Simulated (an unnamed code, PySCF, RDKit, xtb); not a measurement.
# CHNaS: a search for the lowest isomer, part 2 of 2

Given the formula CHNaS and nothing else, which arrangement of the atoms is the most stable in the gas at 298.15 K, and what are its properties?

xtb, the unnamed code and PySCF; isolated molecules.

## (12) Putting it together

Energies in kcal/mol from c391; G adds the thermal terms to the CCSD(T)/def2-TZVPP energy. The columns left of the relaxed level are at the tight-binding geometries.

```
label           SMILES     spin  r2SCAN-D4/def2-SVP  BLYP-D3(BJ)/def2-SVP  HF/def2-TZVPP  MP2/def2-TZVPP  CCSD(T)/def2-TZVPP     G  share at equilibrium     T1
 c391  [CH]1[Na][S]1 ‡  singlet                 0.0                   0.0            0.0             0.0                 0.0   0.0               100.0 %  0.021
c391t  [CH]1[Na][S]1 ‡  triplet                21.2                  19.5            7.0            23.9                23.0  20.5               < 0.1 %  0.026
```

‡ marks the bonded skeleton alone, with all bonds drawn single: no Lewis structure was assigned that passes a check against the bond lengths.

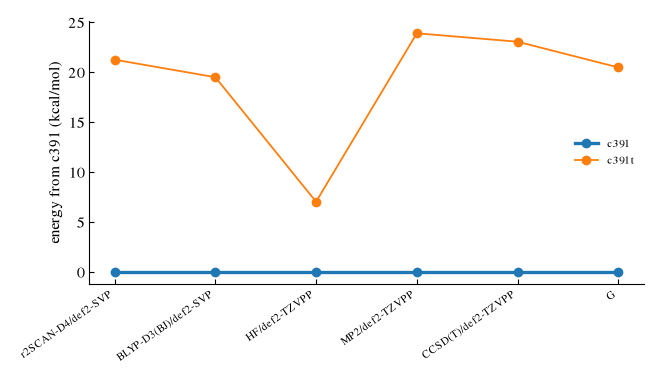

The finalists at each level, measured from c391.

Lowest found: c391, `[CH]1[Na][S]1` ‡, a singlet of point group Cs. Bond lengths: C1–Na2 2.278 Å, C1–S3 1.696 Å, Na2–S3 2.667 Å, C1–H4 1.120 Å. Angles: C1–Na2–S3 39.1°, Na2–C1–S3 82.9°, C1–S3–Na2 58.0°, Na2–C1–H4 166.0°, S3–C1–H4 111.1°.

```xyz
4

C    -0.5717    0.6350    0.3112
Na    0.2545   -0.0301   -1.7053
S     0.9101    0.0374    0.8790
H    -1.1922    1.0388    1.1517
```

‡ marks the bonded skeleton alone, with all bonds drawn single: no Lewis structure was assigned that passes a check against the bond lengths.

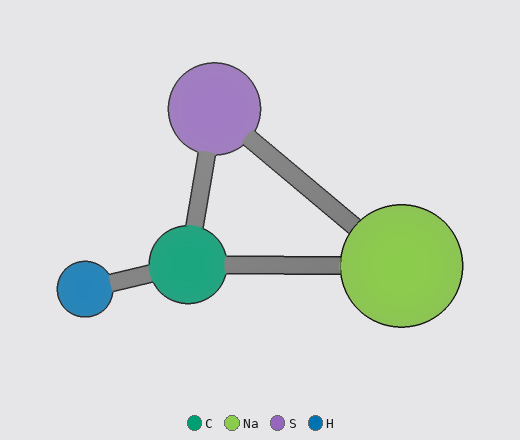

The lowest structure found, seen from a chosen angle (carbon teal, sodium green, sulfur purple, hydrogen blue).

## (13) Density, orbitals and dipole (PBE0/def2-TZVPD)

The input, input.yaml:

```yaml
crystal:
  periodic: [false, false, false]
  atoms:
    - symbol: C
      position_ang: [-0.571675, 0.635031, 0.311200]
    - symbol: Na
      position_ang: [0.254527, -0.030094, -1.705265]
    - symbol: S
      position_ang: [0.910146, 0.037416, 0.879013]
    - symbol: H
      position_ang: [-1.192248, 1.038756, 1.151651]
basis:
  gaussian: {orbitals: def2-TZVPD}
hamiltonian: {xc: pbe0}
output: {forces: true, orbitals: {seedname: orbitals}}
```

On the command line:

```sh
$ dft run input.yaml --threads 1 --pin off --max-ram 2610MiB --events-out events.jsonl --progress --plain --runs-dir runs
```

Log, shortened:

```text
Warning: RAYON_NUM_THREADS=1 ignored (pool sized by the plan → 1); use --threads N
Functional definition: PBE0
  name "PBE0"
[...]
870 factors; their error is unknown
[...]
mean field -16296.32572179 eV, -598.8789242295 hartree, gradient 5.0e-5 eV, S^2 0.000000; 0 other end points of the search recorded, 0 dependent functions left out
[...]
reference -16296.32576780 eV, -598.8789259204 hartree; 17, 17 occupied and 110, 110 virtual orbitals, 870 factors
Total energy: -16296.32576780 eV, -598.8789259204 hartree
Atom 0 at    -0.571675     0.635031     0.311200 Å, force     0.564318    -0.163923     0.663109 eV/Å
Atom 1 at     0.254527    -0.030094    -1.705265 Å, force     0.034690     0.002275     0.127764 eV/Å
Atom 2 at     0.910146     0.037416     0.879013 Å, force    -0.979962     0.387559    -0.429303 eV/Å
Atom 3 at    -1.192248     1.038756     1.151651 Å, force     0.380954    -0.225911    -0.361570 eV/Å
Dipole moment:     0.030317    -0.210000    -1.378594 e Å
```

Run time: 3 s. Hardware: 1 thread of Arm Neoverse V2, shared host.

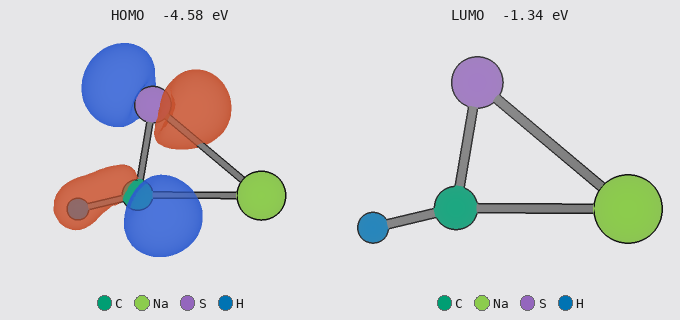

Frontier orbitals of this run, surfaces at ±0.2 Å^-3/2.

## (14) Frequencies after a tight-binding relaxation (GFN2-xTB)

The input, start.xyz:

```xyz
4
c391
C     -0.571675     0.635031     0.311200
Na     0.254527    -0.030094    -1.705265
S      0.910146     0.037416     0.879013
H     -1.192248     1.038756     1.151651
```

On the command line:

```sh
$ xtb start.xyz --gfn 2 --ohess tight
```

Log, shortened:

```text
* xtb version 6.7.1
[...]
          :  # basis functions                  19          :
[...]
          :  # electrons                        12          :
[...]
          :  Hamiltonian                  GFN2-xTB          :
[...]
          :  net charge                          0          :
          :  unpaired electrons                  0          :
[...]
   *** convergence criteria satisfied after 16 iterations ***
[...]
   *** GEOMETRY OPTIMIZATION CONVERGED AFTER 7 ITERATIONS ***
[...]
   *** convergence criteria satisfied after 3 iterations ***
[...]
         ::                     SUMMARY                     ::
         :::::::::::::::::::::::::::::::::::::::::::::::::::::
         :: total energy              -6.036396870730 Eh    ::
         :: gradient norm              0.000039359187 Eh/a0 ::
         :: HOMO-LUMO gap              0.422607453374 eV    ::
         ::.................................................::
         :: SCC energy                -6.077693845955 Eh    ::
         :: -> isotropic ES            0.058316540550 Eh    ::
         :: -> anisotropic ES         -0.003493002376 Eh    ::
         :: -> anisotropic XC          0.006110931932 Eh    ::
         :: -> dispersion             -0.001518154664 Eh    ::
         :: repulsion energy           0.041296975225 Eh    ::
         :: add. restraining           0.000000000000 Eh    ::
         :: total charge              -0.000000000000 e     ::
         :::::::::::::::::::::::::::::::::::::::::::::::::::::
[...]
         6        1.9994           -0.2951602              -8.0317 (HOMO)
         7        0.0006           -0.2796294              -7.6091 (LUMO)
[...]
     #   Z          covCN         q      C6AA      α(0)
     1   6          2.651    -0.165    32.273     9.294
     2  11          1.492     0.605    69.394    26.959
     3  16          1.717    -0.453   161.229    21.374
     4   1          0.924     0.014     2.832     2.631
Molecule has the following symmetry elements: (sigma)
It seems to be the Cs point group
[...]
          | TOTAL ENERGY               -6.036396870713 Eh   |
          | TOTAL ENTHALPY             -6.018259637698 Eh   |
          | TOTAL FREE ENERGY          -6.050816180274 Eh   |
          | GRADIENT NORM               0.000039423803 Eh/α |
[...]
```

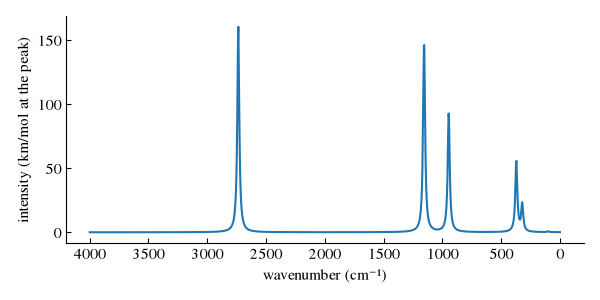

Harmonic infrared spectrum, unscaled, lines broadened by 10 cm⁻¹.

## (15) Electronic excitations (TD-CAM-B3LYP/def2-SVPD)

An in-house driver calls PySCF's response routines at TD-CAM-B3LYP/def2-SVPD; it has no typed input.

Log:

```text
coarse grid: 4960 points
cycle   1  E = -598.8340343275  dE = -1.356e-02  |g| = 2.247e-01  |ddm| = 2.128e+00
cycle   2  E = -598.8414819763  dE = -7.448e-03  |g| = 2.249e-01  |ddm| = 7.950e-01
cycle   3  E = -598.8559017140  dE = -1.442e-02  |g| = 5.640e-02  |ddm| = 3.108e-01
cycle   4  E = -598.8567830406  dE = -8.813e-04  |g| = 2.064e-02  |ddm| = 7.672e-02
cycle   5  E = -598.8569308588  dE = -1.478e-04  |g| = 2.629e-03  |ddm| = 3.507e-02
cycle   6  E = -598.8569376658  dE = -6.807e-06  |g| = 7.708e-04  |ddm| = 1.069e-02
final grid: 39640 points
cycle   7  E = -598.9127115159  dE = -4.547e-06  |g| = 9.593e-04  |ddm| = 1.316e-02
cycle   8  E = -598.9127113456  dE =  1.703e-07  |g| = 1.347e-03  |ddm| = 2.433e-03
cycle   9  E = -598.9127118827  dE = -5.371e-07  |g| = 1.154e-04  |ddm| = 1.348e-03
cycle  10  E = -598.9127118954  dE = -1.273e-08  |g| = 5.012e-05  |ddm| = 3.924e-04
cycle  11  E = -598.9127118983  dE = -2.901e-09  |g| = 1.798e-05  |ddm| = 1.847e-04
cycle  12  E = -598.9127118991  dE = -8.017e-10  |g| = 7.838e-06  |ddm| = 1.154e-04
converged SCF energy = -598.9127118991

Static polarisability (au): isotropic 51.622, principal 37.435 51.512 65.919

Singlet excitations
state   eV       nm        f      main configurations
  1   1.7360    714.2   0.00103   H->L+1 0.88, H->L+3 0.12
  2   2.4709    501.8   0.01293   H->L 0.95
  3   4.0687    304.7   0.00356   H->L+3 0.81, H->L+1 0.11
  4   4.2616    290.9   0.10313   H->L+2 0.94
  5   4.5070    275.1   0.00304   H->L+4 0.81
  6   4.6053    269.2   0.00255   H-2->L+1 0.86, H-2->L+3 0.11
  7   5.3006    233.9   0.01599   H-1->L 0.94
  8   5.4540    227.3   0.01450   H->L+6 0.45, H->L+5 0.44

Triplet excitations (Tamm-Dancoff, eV): 0.9565 2.3542 3.2968
```

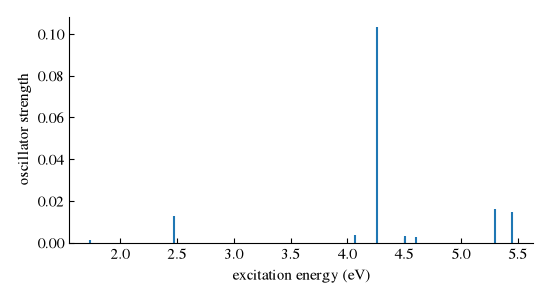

Vertical excitations as sticks.

The roots found:

```
excited state  energy (eV)  strength
            1        1.736    0.0010
            2        2.471    0.0129
            3        4.069    0.0036
            4        4.262    0.1031
            5        4.507    0.0030
            6        4.605    0.0026
            7        5.301    0.0160
            8        5.454    0.0145
```

## (16) NMR shieldings (GIAO PBE0/pcSseg-1)

An in-house driver calls PySCF's response routines at GIAO PBE0/pcSseg-1; it has no typed input.

Log:

```text
coarse grid: 4960 points
cycle   1  E = -598.7791736833  dE =  3.908e-02  |g| = 2.330e-01  |ddm| = 1.928e+00
cycle   2  E = -598.7845508113  dE = -5.377e-03  |g| = 2.365e-01  |ddm| = 7.054e-01
cycle   3  E = -598.8013145660  dE = -1.676e-02  |g| = 2.833e-02  |ddm| = 3.172e-01
cycle   4  E = -598.8012006426  dE =  1.139e-04  |g| = 3.153e-02  |ddm| = 4.900e-02
cycle   5  E = -598.8014928517  dE = -2.922e-04  |g| = 3.695e-03  |ddm| = 3.027e-02
cycle   6  E = -598.8014972469  dE = -4.395e-06  |g| = 5.968e-04  |ddm| = 5.280e-03
final grid: 39640 points
cycle   7  E = -598.8230664086  dE =  2.449e-06  |g| = 7.344e-03  |ddm| = 1.297e-02
cycle   8  E = -598.8230136553  dE =  5.275e-05  |g| = 1.513e-02  |ddm| = 1.956e-02
cycle   9  E = -598.8230805417  dE = -6.689e-05  |g| = 1.008e-03  |ddm| = 1.393e-02
cycle  10  E = -598.8230807548  dE = -2.131e-07  |g| = 6.162e-05  |ddm| = 7.517e-04
cycle  11  E = -598.8230807559  dE = -1.138e-09  |g| = 3.298e-05  |ddm| = 1.244e-04
cycle  12  E = -598.8230807563  dE = -3.658e-10  |g| = 8.992e-06  |ddm| = 5.049e-05
converged SCF energy = -598.8230807563

GIAO shielding tensors (ppm)
atom      isotropic    diamagn.    paramagn.     s11        s22        s33       span
  0 C     -480.028     256.063    -736.091  -1346.827   -271.730    178.474   1525.302
  1 Na     548.039     628.208     -80.169    534.823    539.239    570.055     35.233
  2 S    -1157.509    1056.806   -2214.315  -3304.594   -640.431    472.499   3777.093
  3 H        4.365      29.904     -25.539    -34.980     23.578     24.497     59.477
```

Isotropic shieldings (absolute, not shifts):

```csv
atoms,shielding (ppm)
C1,-480.0
Na2,548.0
S3,-1157.5
H4,4.36
```

## (17) The cation at the same geometry (PBE0/def2-TZVPD)

The input, input.yaml:

```yaml
crystal:
  periodic: [false, false, false]
  atoms:
    - {symbol: C, position_ang: [-0.571675, 0.635031, 0.311200]}
    - {symbol: Na, position_ang: [0.254527, -0.030094, -1.705265]}
    - {symbol: S, position_ang: [0.910146, 0.037416, 0.879013]}
    - {symbol: H, position_ang: [-1.192248, 1.038756, 1.151651]}
basis:
  gaussian: {orbitals: def2-TZVPD}
total_charge: 1
magnetization: {spin_polarized: true, initial_magnetization: 1}
hamiltonian: {xc: pbe0}
```

On the command line:

```sh
$ dft run input.yaml --threads 1 --pin off --max-ram 2610MiB --events-out events.jsonl --progress --plain --runs-dir runs
```

Log:

```text
Warning: RAYON_NUM_THREADS=1 ignored (pool sized by the plan → 1); use --threads N
[... 2 set-up lines as earlier in the session ...]
  parameter a = 0.25
  parameter kappa = 0.804
  parameter beta = 0.06672455060314922
  exchange = (1 - a)*pbe_x(kappa = kappa, mu = beta*pi^2/3) + a*exact_x
  correlation = pbe_c(beta = beta)
870 factors; their error is unknown
mean field evaluation 1: about -16279.1840 eV, gradient 4.6e1 eV
mean field evaluation 2: about -16254.9917 eV, gradient 7.0e1 eV
mean field evaluation 4: about -16289.2696 eV, gradient 6.5e0 eV
mean field evaluation 8: about -16289.4708 eV, gradient 1.3e-1 eV
mean field evaluation 16: about -16289.5221 eV, gradient 3.1e-3 eV
mean field -16289.52211511 eV, -598.6288962956 hartree, gradient 8.4e-5 eV, S^2 0.756832; 2 other end points of the search recorded, 0 dependent functions left out
reference -16289.52214423 eV, -598.6288973657 hartree; 17, 16 occupied and 110, 111 virtual orbitals, 870 factors
Total energy: -16289.52214423 eV, -598.6288973657 hartree
```

It took 6.6 s on 1 thread of Arm Neoverse V2, shared host.

Difference from the parent: 6.80 eV.

## (18) The anion at the same geometry (PBE0/def2-TZVPD)

The input, input.yaml:

```yaml
crystal:
  periodic: [false, false, false]
  atoms:
    - symbol: C
      position_ang: [-0.571675, 0.635031, 0.311200]
    - symbol: Na
      position_ang: [0.254527, -0.030094, -1.705265]
    - symbol: S
      position_ang: [0.910146, 0.037416, 0.879013]
    - symbol: H
      position_ang: [-1.192248, 1.038756, 1.151651]
basis:
  gaussian: {orbitals: def2-TZVPD}
total_charge: -1
magnetization: {spin_polarized: true, initial_magnetization: 1}
hamiltonian: {xc: {name: PBE0}}
scf: {lower_state_search: "off"}
```

On the command line:

```sh
$ dft run input.yaml --threads 1 --pin off --max-ram 2610MiB --events-out events.jsonl --progress --plain --runs-dir runs
```

Log, shortened:

```text
Warning: RAYON_NUM_THREADS=1 ignored (pool sized by the plan → 1); use --threads N
[... 2 set-up lines as earlier in the session ...]
[...]
870 factors; their error is unknown
[...]
mean field -16296.83018708 eV, -598.8974629870 hartree, gradient 3.8e-6 eV, S^2 0.750163; 0 other end points of the search recorded, 0 dependent functions left out
reference -16296.83024188 eV, -598.8974650009 hartree; 18, 17 occupied and 109, 110 virtual orbitals, 870 factors
Total energy: -16296.83024188 eV, -598.8974650009 hartree
Checks for a lower state left out: stability, starts, cluster_reference, orbital_swaps, neighbouring_geometries, increment
```

It took 3 s on 1 thread of Arm Neoverse V2, shared host.

Parent less the species with the added electron: 0.50 eV.

## (19) The triplet at the same geometry (PBE0/def2-TZVPD)

Changes to input.yaml since step 18:

```diff
@@ -13,5 +13,3 @@
   gaussian: {orbitals: def2-TZVPD}
-total_charge: -1
-magnetization: {spin_polarized: true, initial_magnetization: 1}
-hamiltonian: {xc: {name: PBE0}}
-scf: {lower_state_search: "off"}
+magnetization: {spin_polarized: true, initial_magnetization: 2}
+hamiltonian: {xc: pbe0}
```

On the command line:

```sh
$ dft run input.yaml --threads 1 --pin off --max-ram 2610MiB --events-out events.jsonl --progress --plain --runs-dir runs
```

Log, shortened:

```text
Warning: RAYON_NUM_THREADS=1 ignored (pool sized by the plan → 1); use --threads N
[... 7 set-up lines as earlier in the session ...]
870 factors; their error is unknown
mean field evaluation 1: about -16287.6395 eV, gradient 3.8e1 eV
mean field evaluation 2: about -16256.3140 eV, gradient 6.8e1 eV
mean field evaluation 4: about -16295.2340 eV, gradient 5.1e0 eV
mean field evaluation 8: about -16295.3936 eV, gradient 1.3e-1 eV
mean field evaluation 16: about -16295.4476 eV, gradient 1.7e-3 eV
mean field -16295.44756782 eV, -598.8466526664 hartree, gradient 2.9e-5 eV, S^2 2.016153; 0 other end points of the search recorded, 0 dependent functions left out
reference -16295.44762177 eV, -598.8466546488 hartree; 18, 16 occupied and 109, 111 virtual orbitals, 870 factors
Total energy: -16295.44762177 eV, -598.8466546488 hartree
```

Wall time 4.8 s (1 thread of Arm Neoverse V2, shared host).

It lies 0.88 eV above the singlet.

## (20) Stability of the closed-shell solution (PBE0/def2-SVP)

The input, run.py:

```python
from pyscf import gto, dft

system = gto.M(
    atom=[
    ('C', (-0.571675, 0.635031, 0.311200)),
    ('Na', (0.254527, -0.030094, -1.705265)),
    ('S', (0.910146, 0.037416, 0.879013)),
    ('H', (-1.192248, 1.038756, 1.151651)),
],
    charge=0,
    max_memory=1860,
    verbose=3,
    spin=0,
    basis='def2-svp',
)

ks = dft.RKS(system, xc='pbe0')
ks = ks.density_fit(auxbasis='def2-universal-jkfit')
ks.grids.level = 3
ks.max_cycle = 100
ks.kernel()
if not ks.converged:
    ks = ks.newton().run(ks.mo_coeff, ks.mo_occ)

e_tot = ks.e_tot
print('E(%s) = %.9f' % ('PBE0', e_tot))
mo_i, mo_e, stable_i, stable_e = ks.stability(internal=True, external=True, return_status=True)
print('stable: internal', stable_i, 'external', stable_e)
```

On the command line:

```sh
$ OMP_NUM_THREADS=1 python run.py
```

Log:

```text
converged SCF energy = -598.637503760123
E(PBE0) = -598.637503760
<class 'pyscf.df.df_jk.DFRKS'> wavefunction is stable in the internal stability analysis
<class 'pyscf.df.df_jk.DFRKS'> wavefunction is stable in the real -> complex stability analysis
<class 'pyscf.df.df_jk.DFRKS'> wavefunction is stable in the RHF/RKS -> UHF/UKS stability analysis
stable: internal True external True
```

## (21) Results

What follows sums up all 2 parts.

```
                                                       quantity                                                                              value
                                         lowest structure found                                                       [CH]1[Na][S]1 ‡, singlet, Cs
                                                  next finalist                                [CH]1[Na][S]1 ‡, triplet, 20.5 kcal/mol higher in G
                      share at equilibrium, among the finalists                                                                            100.0 %
                                                         funnel  14 starts, 5 minima at GFN2-xTB, 5 screening runs, 2 rescued, 3 relaxed, 2 ranked
harmonic wavenumbers, lowest and highest (BLYP-D3(BJ)/def2-SVP)                                                                  196 and 2872 cm⁻¹
                            rotational constants, same geometry                                                        0.6927, 0.1743, 0.1393 cm⁻¹
                                dipole moment (PBE0/def2-TZVPD)                                                                             6.70 D
                                  HOMO energy (PBE0/def2-TZVPD)                                                                           -4.58 eV
                                  LUMO energy (PBE0/def2-TZVPD)                                                                           -1.34 eV
                                HOMO–LUMO gap (PBE0/def2-TZVPD)                                                                            3.25 eV
                     lowest excitation (TD-CAM-B3LYP/def2-SVPD)                                                                1.74 eV (f = 0.001)
                   strongest of the states computed, same level                                                                4.26 eV (f = 0.103)
            lowest triplet excitation, same level, Tamm-Dancoff                                                                            0.96 eV
                                     vertical ionisation energy                                                                            6.80 eV
                                     vertical electron affinity                                                                            0.50 eV
                                  vertical triplet less singlet                                                                           +0.88 eV
```

**Reading.** The lowest structure found is `[CH]1[Na][S]1` ‡. Among the finalists first place is clear (20.5 kcal/mol); structures outside the list aren't covered. r2SCAN-D4/def2-SVP, BLYP-D3(BJ)/def2-SVP, HF/def2-TZVPP and MP2/def2-TZVPP already put its bonding pattern lowest among the structures in one piece. A large T1 diagnostic among the finalists warns that one reference determinant may not suffice. It concerns: the winner. 2 minima inside the window were never screened. Lowest found is not proven lowest: the search is finite, and each finalist counts with one conformer. Bonds to the alkali or alkaline-earth atom are largely ionic, and its place along soft bends is ill-defined. The lowest isomer need not be the one that is made and kept in a bottle, which depends on barriers.

‡ marks the bonded skeleton alone, with all bonds drawn single: no Lewis structure was assigned that passes a check against the bond lengths.
